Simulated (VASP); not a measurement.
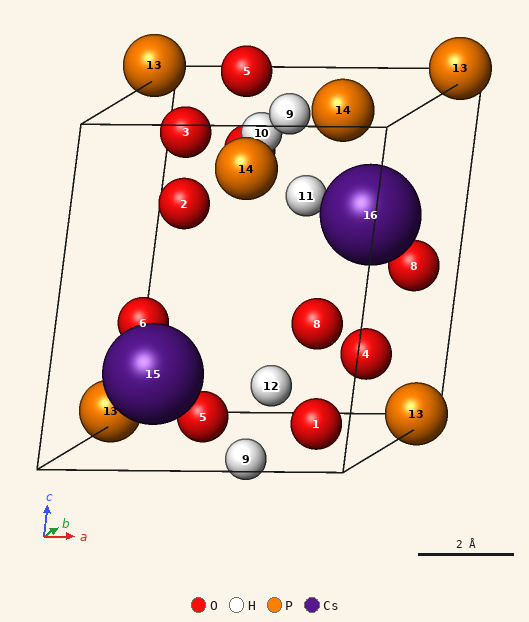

The input geometry (spheres-only view of the cell of the calculation, seen slightly off an axis; atoms are numbered from 1 in the order of the input).

# CsPH2O4: molecular dynamics (part 1 of 4)

- system: CsPH2O4 (disordered cell, 16 atoms in the cell)
- method: Kohn-Sham DFT of a periodic cell, PBE, VASP PAW PBE potentials, recommended, no spin polarisation (VASP 6.6.1)

INCAR
```
SYSTEM = CsPH2O4
PREC = Accurate
ENCUT = 520
EDIFF = 1E-5
ISMEAR = -1
SIGMA = 0.1
LREAL = Auto
LASPH = .True.
NELM = 100
ALGO = Fast
ISIF = 2
LWAVE = .False.
LCHARG = .True.
GGA = PE
IBRION = 0
NSW = 20
POTIM = 0.25
TEBEG = 300.0
TEEND = 300.0
ISYM = 0
NELMIN = 4
RANDOM_SEED = 682984 0 0
MDALGO = 1
ANDERSEN_PROB = 0.0
```

KPOINTS
```
Automatic mesh
0
Gamma
  3 3 2
  0 0 0
```

POSCAR
```
CsPH2O4
1.0
    6.5520190000      0.2865460000     -0.2781070000
    1.0461700000      5.1524660000     -1.0208670000
    0.9039270000      3.6165740000      6.3955220000
O H P Cs
8 4 2 2
Direct
    0.7346260000      0.5430760000      0.0470010000
    0.1309550000      0.8203730000      0.6333510000
    0.1737580000      0.5878520000      0.8796060000
    0.8710640000      0.5339290000      0.2524350000
    0.3054960000      0.7321270000      0.0327370000
    0.0891130000      0.6767640000      0.3121290000
    0.2900270000      0.9333460000      0.7722480000
    0.8451680000      0.0309940000      0.4243740000
    0.5767410000      0.3447020000      0.9771360000
    0.4260240000      0.5734560000      0.8823940000
    0.5108480000      0.8740280000      0.6500190000
    0.5247560000      0.7042430000      0.1288650000
    0.9703720000      0.8416200000      0.0280450000
    0.5701300000      0.9596900000      0.8835150000
    0.2988900000      0.1377550000      0.2564070000
    0.8621080000      0.4161620000      0.6752730000
```

Run as:
```bash
cat potpaw_PBE.64/O/POTCAR potpaw_PBE.64/H/POTCAR potpaw_PBE.64/P/POTCAR potpaw_PBE.64/Cs_sv/POTCAR > POTCAR
mpirun -np 1 vasp_std > vasp.out
```

OSZICAR
```
N       E                     dE             d eps       ncg     rms          rms(c)
DAV:   1     0.530165175133E+03    0.53017E+03   -0.38743E+04   980   0.147E+03
DAV:   2    -0.100884697319E+02   -0.54025E+03   -0.51346E+03  1255   0.290E+02
DAV:   3    -0.620493787060E+02   -0.51961E+02   -0.49512E+02  1184   0.956E+01
DAV:   4    -0.636175859932E+02   -0.15682E+01   -0.15410E+01  1288   0.160E+01
DAV:   5    -0.636462935638E+02   -0.28708E-01   -0.28638E-01  1216   0.211E+00    0.194E+01
RMM:   6    -0.738196895361E+02   -0.10173E+02   -0.28430E+01   998   0.162E+01    0.384E+01
RMM:   7    -0.585155487715E+02    0.15304E+02   -0.17756E+01   989   0.155E+01    0.157E+01
RMM:   8    -0.553503119035E+02    0.31652E+01   -0.23618E+00   983   0.635E+00    0.765E+00
RMM:   9    -0.549572277556E+02    0.39308E+00   -0.74750E-01  1035   0.313E+00    0.449E+00
RMM:  10    -0.549040282717E+02    0.53199E-01   -0.46554E-01  1044   0.233E+00    0.379E+00
RMM:  11    -0.548538607117E+02    0.50168E-01   -0.24735E-01  1027   0.184E+00    0.329E+00
RMM:  12    -0.549211947452E+02   -0.67334E-01   -0.24839E-01  1094   0.159E+00    0.393E+00
RMM:  13    -0.548165197207E+02    0.10468E+00   -0.69147E-02   981   0.104E+00    0.161E+00
RMM:  14    -0.548091247028E+02    0.73950E-02   -0.32706E-02  1083   0.573E-01    0.500E-01
RMM:  15    -0.548115565229E+02   -0.24318E-02   -0.12598E-02  1106   0.321E-01    0.664E-01
RMM:  16    -0.548106176064E+02    0.93892E-03   -0.37647E-03  1076   0.211E-01    0.169E-01
RMM:  17    -0.548112549668E+02   -0.63736E-03   -0.17393E-03  1138   0.121E-01    0.168E-01
RMM:  18    -0.548113582467E+02   -0.10328E-03   -0.64413E-04  1121   0.720E-02    0.325E-02
RMM:  19    -0.548114589307E+02   -0.10068E-03   -0.27780E-04  1068   0.412E-02    0.353E-02
RMM:  20    -0.548114772908E+02   -0.18360E-04   -0.63037E-05   828   0.257E-02    0.110E-02
RMM:  21    -0.548114843393E+02   -0.70485E-05   -0.17784E-05   613   0.147E-02
      1 T=   302. E= -.54225032E+02 F= -.54811484E+02 E0= -.54653275E+02  EK= 0.58645E+00 SP= 0.00E+00 SK= 0.00E+00
       N       E                     dE             d eps       ncg     rms          rms(c)
DAV:   1    -0.548310144523E+02   -0.19537E-01   -0.15683E-01  1160   0.202E+00    0.117E-01
RMM:   2    -0.548323913508E+02   -0.13769E-02   -0.38041E-03   980   0.286E-01    0.447E-01
RMM:   3    -0.548313552195E+02    0.10361E-02   -0.84083E-04  1042   0.113E-01    0.139E-01
RMM:   4    -0.548313162384E+02    0.38981E-04   -0.33782E-04  1044   0.630E-02    0.558E-02
RMM:   5    -0.548313050324E+02    0.11206E-04   -0.75827E-05   842   0.288E-02    0.291E-02
RMM:   6    -0.548313053853E+02   -0.35291E-06   -0.27928E-05   661   0.167E-02
      2 T=   313. E= -.54225026E+02 F= -.54831305E+02 E0= -.54672896E+02  EK= 0.60628E+00 SP= 0.00E+00 SK= 0.00E+00
       N       E                     dE             d eps       ncg     rms          rms(c)
DAV:   1    -0.548651638278E+02   -0.33859E-01   -0.23184E-03  1295   0.457E-01    0.378E-02
RMM:   2    -0.548652624525E+02   -0.98625E-04   -0.70287E-04   960   0.127E-01    0.697E-02
RMM:   3    -0.548652252871E+02    0.37165E-04   -0.86983E-05   896   0.412E-02    0.449E-02
RMM:   4    -0.548652199739E+02    0.53133E-05   -0.28404E-05   638   0.183E-02
      3 T=   330. E= -.54225025E+02 F= -.54865220E+02 E0= -.54706664E+02  EK= 0.64020E+00 SP= 0.00E+00 SK= 0.00E+00
       N       E                     dE             d eps       ncg     rms          rms(c)
DAV:   1    -0.549135510487E+02   -0.48326E-01   -0.79453E-04  1774   0.405E-01    0.438E-02
RMM:   2    -0.549137226306E+02   -0.17158E-03   -0.20184E-04   981   0.549E-02    0.156E-01
RMM:   3    -0.549135776831E+02    0.14495E-03   -0.95695E-05   859   0.374E-02    0.837E-02
RMM:   4    -0.549135433950E+02    0.34288E-04   -0.27143E-05   684   0.218E-02    0.196E-02
RMM:   5    -0.549135423436E+02    0.10514E-05   -0.70628E-06   529   0.107E-02
      4 T=   355. E= -.54225008E+02 F= -.54913542E+02 E0= -.54754737E+02  EK= 0.68853E+00 SP= 0.00E+00 SK= 0.00E+00
       N       E                     dE             d eps       ncg     rms          rms(c)
DAV:   1    -0.549766998878E+02   -0.63156E-01   -0.66303E-04  1399   0.415E-01    0.353E-02
RMM:   2    -0.549768155944E+02   -0.11571E-03   -0.11424E-04   884   0.416E-02    0.129E-01
RMM:   3    -0.549767196054E+02    0.95989E-04   -0.59268E-05   755   0.284E-02    0.704E-02
RMM:   4    -0.549766935558E+02    0.26050E-04   -0.15141E-05   602   0.166E-02    0.866E-03
RMM:   5    -0.549766945637E+02   -0.10080E-05   -0.41836E-06   521   0.829E-03
      5 T=   388. E= -.54224969E+02 F= -.54976695E+02 E0= -.54817741E+02  EK= 0.75173E+00 SP= 0.00E+00 SK= 0.00E+00
       N       E                     dE             d eps       ncg     rms          rms(c)
DAV:   1    -0.550552076485E+02   -0.78514E-01   -0.60147E-04  1035   0.443E-01    0.321E-02
RMM:   2    -0.550552982523E+02   -0.90604E-04   -0.12538E-04   916   0.417E-02    0.108E-01
RMM:   3    -0.550552186055E+02    0.79647E-04   -0.58708E-05   751   0.276E-02    0.523E-02
RMM:   4    -0.550552056787E+02    0.12927E-04   -0.11784E-05   548   0.137E-02    0.895E-03
RMM:   5    -0.550552062531E+02   -0.57433E-06   -0.33049E-06   502   0.695E-03
      6 T=   428. E= -.54224928E+02 F= -.55055206E+02 E0= -.54896072E+02  EK= 0.83028E+00 SP= 0.00E+00 SK= 0.00E+00
       N       E                     dE             d eps       ncg     rms          rms(c)
DAV:   1    -0.551496965604E+02   -0.94491E-01   -0.72099E-04   811   0.466E-01    0.164E-02
RMM:   2    -0.551497216550E+02   -0.25095E-04   -0.91941E-05   886   0.380E-02    0.518E-02
RMM:   3    -0.551497047840E+02    0.16871E-04   -0.24705E-05   637   0.171E-02    0.262E-02
RMM:   4    -0.551497019876E+02    0.27964E-05   -0.57486E-06   503   0.850E-03
      7 T=   477. E= -.54224871E+02 F= -.55149702E+02 E0= -.54990425E+02  EK= 0.92483E+00 SP= 0.00E+00 SK= 0.00E+00
       N       E                     dE             d eps       ncg     rms          rms(c)
DAV:   1    -0.552609245318E+02   -0.11122E+00   -0.90380E-04   896   0.496E-01    0.133E-02
RMM:   2    -0.552609333937E+02   -0.88619E-05   -0.68588E-05   866   0.382E-02    0.255E-02
RMM:   3    -0.552609292987E+02    0.40950E-05   -0.15794E-05   558   0.141E-02    0.131E-02
RMM:   4    -0.552609305131E+02   -0.12144E-05   -0.54382E-06   504   0.777E-03
      8 T=   534. E= -.54224820E+02 F= -.55260931E+02 E0= -.55101603E+02  EK= 0.10361E+01 SP= 0.00E+00 SK= 0.00E+00
       N       E                     dE             d eps       ncg     rms          rms(c)
DAV:   1    -0.553897503413E+02   -0.12882E+00   -0.10945E-03  1058   0.527E-01    0.191E-02
RMM:   2    -0.553897881109E+02   -0.37770E-04   -0.72828E-05   852   0.432E-02    0.686E-02
RMM:   3    -0.553897593940E+02    0.28717E-04   -0.24578E-05   634   0.188E-02    0.349E-02
RMM:   4    -0.553897539913E+02    0.54027E-05   -0.70408E-06   511   0.105E-02
      9 T=   601. E= -.54224771E+02 F= -.55389754E+02 E0= -.55230295E+02  EK= 0.11650E+01 SP= 0.00E+00 SK= 0.00E+00
       N       E                     dE             d eps       ncg     rms          rms(c)
DAV:   1    -0.555371671344E+02   -0.14741E+00   -0.13333E-03   968   0.567E-01    0.191E-02
RMM:   2    -0.555372016710E+02   -0.34537E-04   -0.83086E-05   859   0.460E-02    0.613E-02
RMM:   3    -0.555371740551E+02    0.27616E-04   -0.25333E-05   623   0.192E-02    0.235E-02
RMM:   4    -0.555371725743E+02    0.14808E-05   -0.57302E-06   509   0.928E-03
     10 T=   677. E= -.54224692E+02 F= -.55537173E+02 E0= -.55377650E+02  EK= 0.13125E+01 SP= 0.00E+00 SK= 0.00E+00
       N       E                     dE             d eps       ncg     rms          rms(c)
DAV:   1    -0.557042929024E+02   -0.16712E+00   -0.14939E-03  1254   0.603E-01    0.139E-02
RMM:   2    -0.557043078282E+02   -0.14926E-04   -0.98463E-05   893   0.506E-02    0.320E-02
RMM:   3    -0.557043026143E+02    0.52140E-05   -0.21310E-05   586   0.168E-02    0.225E-02
RMM:   4    -0.557043008635E+02    0.17508E-05   -0.57090E-06   513   0.836E-03
     11 T=   763. E= -.54224598E+02 F= -.55704301E+02 E0= -.55544759E+02  EK= 0.14797E+01 SP= 0.00E+00 SK= 0.00E+00
       N       E                     dE             d eps       ncg     rms          rms(c)
DAV:   1    -0.558923429229E+02   -0.18804E+00   -0.20097E-03  1235   0.650E-01    0.138E-02
RMM:   2    -0.558923654859E+02   -0.22563E-04   -0.10090E-04   878   0.543E-02    0.418E-02
RMM:   3    -0.558923529332E+02    0.12553E-04   -0.20365E-05   585   0.175E-02    0.147E-02
RMM:   4    -0.558923528947E+02    0.38480E-07   -0.51743E-06   505   0.817E-03
     12 T=   860. E= -.54224507E+02 F= -.55892353E+02 E0= -.55732865E+02  EK= 0.16678E+01 SP= 0.00E+00 SK= 0.00E+00
       N       E                     dE             d eps       ncg     rms          rms(c)
DAV:   1    -0.561026104066E+02   -0.21026E+00   -0.22863E-03  1358   0.698E-01    0.165E-02
RMM:   2    -0.561026333426E+02   -0.22936E-04   -0.11464E-04   892   0.595E-02    0.416E-02
RMM:   3    -0.561026212840E+02    0.12059E-04   -0.28830E-05   644   0.194E-02    0.207E-02
RMM:   4    -0.561026204437E+02    0.84031E-06   -0.66325E-06   520   0.938E-03
     13 T=   969. E= -.54224426E+02 F= -.56102620E+02 E0= -.55943298E+02  EK= 0.18782E+01 SP= 0.00E+00 SK= 0.00E+00
       N       E                     dE             d eps       ncg     rms          rms(c)
DAV:   1    -0.563363734192E+02   -0.23375E+00   -0.27641E-03  1452   0.751E-01    0.144E-02
RMM:   2    -0.563364027642E+02   -0.29345E-04   -0.16520E-04   914   0.655E-02    0.456E-02
RMM:   3    -0.563363923074E+02    0.10457E-04   -0.34239E-05   644   0.209E-02    0.268E-02
RMM:   4    -0.563363897533E+02    0.25542E-05   -0.83597E-06   539   0.100E-02
     14 T=  1089. E= -.54224383E+02 F= -.56336390E+02 E0= -.56177263E+02  EK= 0.21120E+01 SP= 0.00E+00 SK= 0.00E+00
       N       E                     dE             d eps       ncg     rms          rms(c)
DAV:   1    -0.565947354260E+02   -0.25834E+00   -0.32999E-03  1476   0.803E-01    0.136E-02
RMM:   2    -0.565947726188E+02   -0.37193E-04   -0.16123E-04   906   0.713E-02    0.591E-02
RMM:   3    -0.565947558264E+02    0.16792E-04   -0.37273E-05   686   0.215E-02    0.255E-02
RMM:   4    -0.565947532491E+02    0.25774E-05   -0.74099E-06   541   0.103E-02
     15 T=  1223. E= -.54224373E+02 F= -.56594753E+02 E0= -.56435956E+02  EK= 0.23704E+01 SP= 0.00E+00 SK= 0.00E+00
       N       E                     dE             d eps       ncg     rms          rms(c)
DAV:   1    -0.568783804170E+02   -0.28362E+00   -0.39660E-03  1489   0.865E-01    0.117E-02
RMM:   2    -0.568784026633E+02   -0.22246E-04   -0.17354E-04   929   0.800E-02    0.271E-02
RMM:   3    -0.568783989344E+02    0.37288E-05   -0.28611E-05   623   0.214E-02    0.731E-03
RMM:   4    -0.568784003322E+02   -0.13978E-05   -0.58800E-06   527   0.904E-03
     16 T=  1369. E= -.54224424E+02 F= -.56878400E+02 E0= -.56720113E+02  EK= 0.26540E+01 SP= 0.00E+00 SK= 0.00E+00
       N       E                     dE             d eps       ncg     rms          rms(c)
DAV:   1    -0.571871260110E+02   -0.30873E+00   -0.40597E-03  1605   0.932E-01    0.117E-02
RMM:   2    -0.571871636920E+02   -0.37681E-04   -0.27883E-04   947   0.910E-02    0.425E-02
RMM:   3    -0.571871591889E+02    0.45031E-05   -0.53581E-05   701   0.244E-02    0.198E-02
RMM:   4    -0.571871584485E+02    0.74040E-06   -0.87794E-06   553   0.108E-02
     17 T=  1528. E= -.54224585E+02 F= -.57187158E+02 E0= -.57029508E+02  EK= 0.29626E+01 SP= 0.00E+00 SK= 0.00E+00
       N       E                     dE             d eps       ncg     rms          rms(c)
DAV:   1    -0.575192909782E+02   -0.33213E+00   -0.49907E-03  1530   0.101E+00    0.129E-02
RMM:   2    -0.575193316644E+02   -0.40686E-04   -0.27315E-04   939   0.103E-01    0.510E-02
RMM:   3    -0.575193234633E+02    0.82011E-05   -0.48549E-05   682   0.256E-02    0.188E-02
RMM:   4    -0.575193234301E+02    0.33191E-07   -0.79720E-06   545   0.114E-02
     18 T=  1699. E= -.54224938E+02 F= -.57519323E+02 E0= -.57362479E+02  EK= 0.32944E+01 SP= 0.00E+00 SK= 0.00E+00
       N       E                     dE             d eps       ncg     rms          rms(c)
DAV:   1    -0.578705794003E+02   -0.35126E+00   -0.52671E-03  1571   0.109E+00    0.156E-02
RMM:   2    -0.578706217139E+02   -0.42314E-04   -0.34789E-04   953   0.121E-01    0.335E-02
RMM:   3    -0.578706172128E+02    0.45011E-05   -0.47937E-05   698   0.280E-02    0.161E-02
RMM:   4    -0.578706181110E+02   -0.89822E-06   -0.82605E-06   543   0.114E-02
     19 T=  1880. E= -.54225543E+02 F= -.57870618E+02 E0= -.57714790E+02  EK= 0.36451E+01 SP= 0.00E+00 SK= 0.00E+00
       N       E                     dE             d eps       ncg     rms          rms(c)
DAV:   1    -0.582328502345E+02   -0.36223E+00   -0.53694E-03  1668   0.118E+00    0.148E-02
RMM:   2    -0.582329021733E+02   -0.51939E-04   -0.45489E-04   967   0.138E-01    0.289E-02
RMM:   3    -0.582329024285E+02   -0.25526E-06   -0.66564E-05   733   0.308E-02    0.107E-02
RMM:   4    -0.582329042020E+02   -0.17734E-05   -0.90805E-06   563   0.120E-02
     20 T=  2066. E= -.54226563E+02 F= -.58232904E+02 E0= -.58078330E+02  EK= 0.40063E+01 SP= 0.00E+00 SK= 0.00E+00
```

Parts of OUTCAR
```
SYSTEM = CsPH2O4
   PREC = Accurate
   ENCUT = 520
   EDIFF = 1E-5
   ISMEAR = -1
   LREAL = Auto
   LASPH = .True.
   NELM = 100
   ISIF = 2
   GGA = PE
   IBRION = 0
   NSW = 20
   POTIM = 0.25
   TEBEG = 300.0
   ISYM = 0
   NELMIN = 4

 ion  position               nearest neighbor table
   1  0.735  0.543  0.047-   4 1.83  14 2.22  13 2.45
   2  0.131  0.820  0.633-   3 1.84   7 1.86
   3  0.174  0.588  0.880-   2 1.84   5 1.93  13 2.15
   4  0.871  0.534  0.252-   1 1.83   6 1.93  13 2.10
   5  0.305  0.732  0.033-   7 1.87   3 1.93  13 2.13  14 2.34
   6  0.089  0.677  0.312-   4 1.93  13 2.14
   7  0.290  0.933  0.772-   2 1.86   5 1.87  14 2.15
   8  0.845  0.031  0.424-
   9  0.577  0.345  0.977-
  10  0.426  0.573  0.882-
  11  0.511  0.874  0.650-
  12  0.525  0.704  0.129-
  13  0.970  0.842  0.028-   4 2.10   5 2.13   6 2.14   3 2.15   1 2.45  14 2.79
  14  0.570  0.960  0.884-   7 2.15   1 2.22   5 2.34  13 2.79
  15  0.299  0.138  0.256-
  16  0.862  0.416  0.675-

IMPORTANT INFORMATION: All symmetrisations will be switched off!
NOSYMM: (Re-)initialisation of all symmetry stuff for point group C_1.

----------------------------------------------------------------------------------------

                                     Primitive cell

  volume of cell :     238.1585

  direct lattice vectors                    reciprocal lattice vectors
     6.552019000  0.286546000 -0.278107000     0.153867073 -0.031968595 -0.003669413
     1.046170000  5.152466000 -1.020867000    -0.011918138  0.177003847 -0.098408603
     0.903927000  3.616574000  6.395522000     0.004788456  0.026863592  0.140491646

  length of vectors
     6.564175888  5.355795644  7.402661222     0.157195839  0.202871035  0.143117031

  position of ions in fractional coordinates (direct lattice)
     0.734626000  0.543076000  0.047001000
     0.130955000  0.820373000  0.633351000
     0.173758000  0.587852000  0.879606000
     0.871064000  0.533929000  0.252435000
     0.305496000  0.732127000  0.032737000
     0.089113000  0.676764000  0.312129000
     0.290027000  0.933346000  0.772248000
     0.845168000  0.030994000  0.424374000
     0.576741000  0.344702000  0.977136000
     0.426024000  0.573456000  0.882394000
     0.510848000  0.874028000  0.650019000
     0.524756000  0.704243000  0.128865000
     0.970372000  0.841620000  0.028045000
     0.570130000  0.959690000  0.883515000
     0.298890000  0.137755000  0.256407000
     0.862108000  0.416162000  0.675273000

  ion indices of the primitive-cell ions
   primitive index   ion index
                 1           1
                 2           2
                 3           3
                 4           4
                 5           5
                 6           6
                 7           7
                 8           8
                 9           9
                10          10
                11          11
                12          12
                13          13
                14          14
                15          15
                16          16

----------------------------------------------------------------------------------------

 KPOINTS: Automatic mesh

Automatic generation of k-mesh.
 Grid dimensions read from file:
 generate k-points for:    3    3    2

 Generating k-lattice:
```

The PBE dynamics run behind this (16 atoms in its input) took 13 min of wall time on one MPI rank of Intel Xeon Platinum 8488C (Sapphire Rapids). The host was shared with other jobs, which can slow a run.
